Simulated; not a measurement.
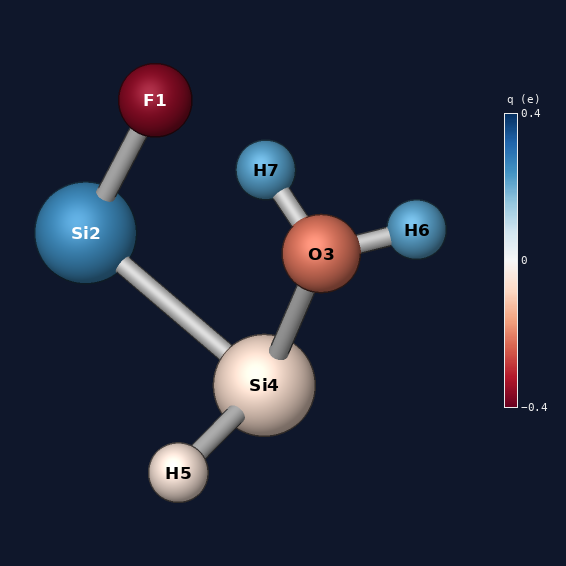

Atoms are coloured by their Mulliken charges. The geometry was computed by an optimisation with PBE-D4/def2-SVP. No frequency run is at hand to confirm it as a minimum. Level of theory: RKS PBE-D4/def2-SVP.

Question: Which atom carries the highest charge (most positive or least negative)?

Answer: Si2 (0.25 e).

Question: And the lowest?

Answer: F1 (−0.36 e).

Give the Mulliken charges atom by atom.

```
atom  value (e)
  F1      −0.36
 Si2       0.25
  O3      −0.21
 Si4      −0.06
  H5      −0.05
  H6       0.22
  H7       0.22
```

Mulliken values depend strongly on the basis set and can even reverse the polarity of a bond.

Timing: the run behind this (7 atoms in its input) needed 39 s on 2 threads of Arm Neoverse V2. The host was shared, so the time is rough. The program was a development build.
